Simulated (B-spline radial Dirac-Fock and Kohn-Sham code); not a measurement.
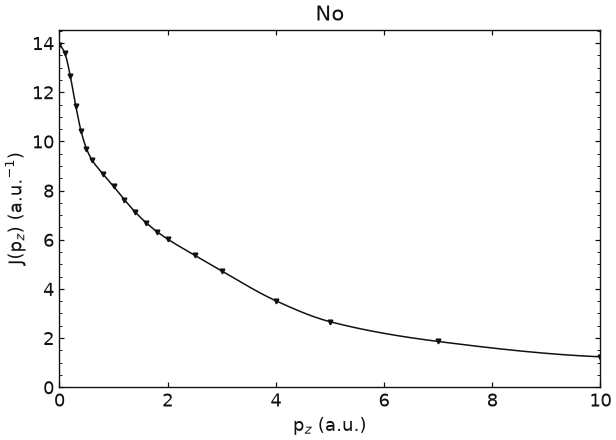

The total Compton profile J(pz). The figure is for neutral nobelium in the configuration [Rn] 5f13 7s2 7p1, which is not the ground configuration. Method: the impulse approximation on the Dirac–Fock momentum density (average of configuration) (computed with a B-spline radial code).

Q: What is the half width at half maximum?

A: About 1.5 a.u.

Q: What is the area under the whole profile, from −∞ to ∞?

A: 102, the number of electrons.
